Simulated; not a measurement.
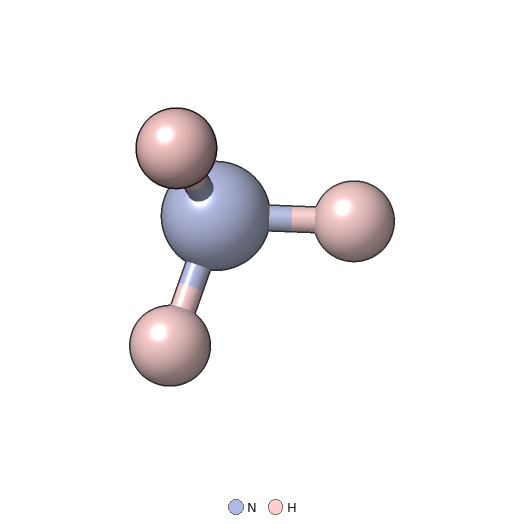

Computed geometry: PBE0-D4/def2-TZVP optimisation. Level of theory: RHF-CCSD(T), frozen core/def2-QZVPP.

**Give the T1 diagnostic at this level.**

0.007.

The CCSD(T)/def2-QZVPP run behind this (4 atoms in its input) took 6 s of wall time on 4 threads of Intel Xeon at 2.5 GHz. The host was shared with other jobs. The program was a development build.
